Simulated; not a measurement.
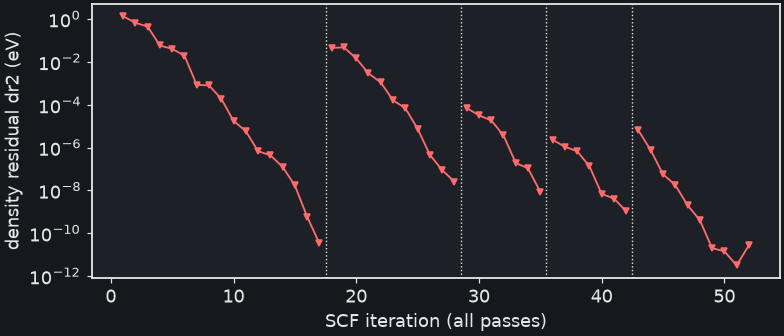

The plot shows the SCF iterations of a calculation: density residual dr2. Each stretch between dotted lines is the SCF of one geometry step of a relaxation. dr2 is the charge part; the magnetisation has a residual of its own. Pass 5 re-solves the same geometry on a plane-wave basis chosen afresh for the new cell.

Te₂Mo (3 atoms in the cell), run with an electronic-structure code.

```
crystal:
  lattice:
    - [0.0, 3.2173620896, 3.2173620896]
    - [3.2173620896, 0.0, 3.2173620896]
    - [3.2173620896, 3.2173620896, 0.0]
  atoms:
    - { symbol: Mo, position: [0.0, 0.0, 0.0] }
    - { symbol: Te, position: [0.25, 0.25, 0.25] }
    - { symbol: Te, position: [0.75, 0.75, 0.75] }
kpoints:
  mp_grid: { grid: [11, 11, 11] }
scf:
  occupations: { method: fermi_dirac, width: 0.05 }
  max_iter: 80
hamiltonian:
  xc: pbe
  pseudopotentials: { kind: paw }
output:
  forces: true
  stress: true
relax:
  f_tol: 0.005
  max_steps: 80
  cell: {}
magnetization:
  spin_polarized: true
  initial_magnetization: 15
```

Command:
```bash
dft run input.yaml --threads 1 --pin off --max-ram 3072MiB --backend cpu --events-out ev --progress --plain --runs-dir out
```

Was self-consistency reached?

Converged, in 52 iterations in all. There are 5 passes, of 17, 11, 7, 7 and 10 iterations. In pass 1, the residual falls almost steadily, with no more than small rises or pauses. The first pass is the longest because it starts from scratch; later ones start from the previous geometry's density. The relaxation met its thresholds.

Is anything amiss with this input?

The input holds an odd setting (an impossible spin). The SCF closed; whether the result suffers can't be told from this run alone.

Time and hardware: the run behind this (3 atoms in its input) needed 61 s of wall time on one thread of Intel Xeon 6975P-C (Granite Rapids). The host was shared, so the time is rough. The program was a development build.
